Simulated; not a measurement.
## C₃H₁₂GaN (charge +1): single-point calculation

- system: C₃H₁₂GaN, charge +1, multiplicity 2
- method: wB97M-V/def2-SVP, UKS

The geometry was optimised with PBE0/def2-SVP.

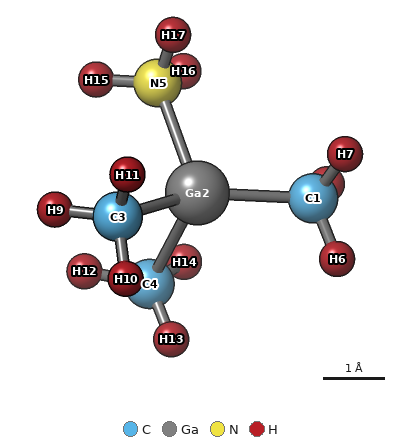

The structure as given in the input (ball-and-stick view, seen at a tilt; atoms are numbered from 1 in the order of the input). Sticks mark near contacts. Bond lengths as drawn: C–Ga 1.95 to 2.39 Å, C–H 1.09 to 1.10 Å, Ga–N 2.12 Å and H–N 1.02 Å.

## Input
```yaml
crystal:
  periodic: [false, false, false]
  atoms:
    - symbol: C
      position_ang: [-0.899832, 0.653013, -1.797643]
    - symbol: Ga
      position_ang: [0.217901, 0.270090, -0.247019]
    - symbol: C
      position_ang: [2.072974, 0.218236, 0.350014]
    - symbol: C
      position_ang: [-0.316028, -2.041589, 0.024084]
    - symbol: "N"
      position_ang: [-0.866020, 1.030385, 1.407450]
    - symbol: H
      position_ang: [-0.526531, 0.118156, -2.682920]
    - symbol: H
      position_ang: [-0.850115, 1.734476, -2.009210]
    - symbol: H
      position_ang: [-1.952971, 0.379136, -1.639129]
    - symbol: H
      position_ang: [2.184164, -0.224361, 1.350499]
    - symbol: H
      position_ang: [2.689678, -0.353632, -0.358354]
    - symbol: H
      position_ang: [2.461758, 1.250062, 0.381379]
    - symbol: H
      position_ang: [0.112125, -2.220825, 1.014983]
    - symbol: H
      position_ang: [0.256745, -2.389451, -0.841602]
    - symbol: H
      position_ang: [-1.404640, -1.998562, -0.077906]
    - symbol: H
      position_ang: [-0.551491, 0.663593, 2.309848]
    - symbol: H
      position_ang: [-1.874405, 0.863755, 1.351113]
    - symbol: H
      position_ang: [-0.753302, 2.047569, 1.464433]
basis:
  gaussian:
    orbitals: def2-SVP
total_charge: 1
magnetization:
  spin_polarized: true
  initial_magnetization: 1
hamiltonian:
  xc: {name: wB97M-V}
```

Launch command:
```bash
dft run job.yaml --threads 8 --pin off --max-ram 17400MiB --events-out events.jsonl --progress --plain --runs-dir runs
```

## Log
```
Functional definition: wB97M-V
  name "wB97M-V"
  parameter omega = 0.3/bohr
  parameter cx = 0.15
  parameter cx01 = 1.007
  parameter cx10 = 0.259
  parameter css00 = 0.443
  parameter css04 = -1.437
  parameter css10 = -4.535
  parameter css20 = -3.390
  parameter css43 = 4.278
  parameter cos00 = 1.000
  parameter cos10 = 1.358
  parameter cos20 = 2.924
  parameter cos21 = -8.812
  parameter cos60 = -1.390
  parameter cos61 = 9.142
  parameter b = 6.0
  parameter c = 0.01
  gx(w, u) = 1 - cx + cx01*u + cx10*w
  gss(w, u) = css00 + css04*u^4 + css10*w + css20*w^2 + css43*w^4*u^3
  gos(w, u) = cos00 + cos10*w + (cos20 + cos21*u)*w^2 + (cos60 + cos61*u)*w^6
  exchange = spin_sum(e_x_unif_sr(omega)*gx(b97_w, b97_u_x)) + cx*exact_x_sr(omega) + exact_x_lr(omega)
  correlation = spin_sum(e_c_pw_mod_same_spin*gss(b97_w, b97_u_same))
      + integral(e_c_pw_mod_opposite_spin*gos(b97_w_opposite, b97_u_opposite)) + vv10(b, c)
1532 factors; integrals over basis functions are off by at most 1.3e-3 eV
442 factors; integrals over basis functions are off by at most 7.7e-6 eV
mean field evaluation 1: about -57140.6824 eV, gradient 5.0e1 eV
mean field evaluation 2: about -57145.1382 eV, gradient 4.0e1 eV
mean field evaluation 4: about -57151.6190 eV, gradient 1.1e0 eV
mean field evaluation 8: about -57151.7695 eV, gradient 4.5e-2 eV
mean field evaluation 16: about -57151.7696 eV, gradient 2.4e-4 eV
mean field -57151.76958846 eV, -2100.2887935152 hartree, gradient 4.8e-5 eV, S^2 0.753715; 0 other end points of the search recorded, 0 dependent functions left out
reference -57151.76963841 eV, -2100.2887953508 hartree; 34, 33 occupied and 114, 115 virtual orbitals, 1532 factors
Total energy: -57151.76963841 eV, -2100.2887953508 hartree
```

## Results in brief

| quantity | value |
| --- | --- |
| outcome | converged |
| total energy | −2100.288795 hartree |
| basis functions | 148 |
| ⟨S²⟩ | 0.754 |
| SCF solution under orbital rotations | stable |
| hardware | 8 threads of Arm Neoverse V1, 24 GiB of memory available, shared host |
| wall time | 8.7 s (CPU time 63 s) |
| peak memory | 0.97 GiB |
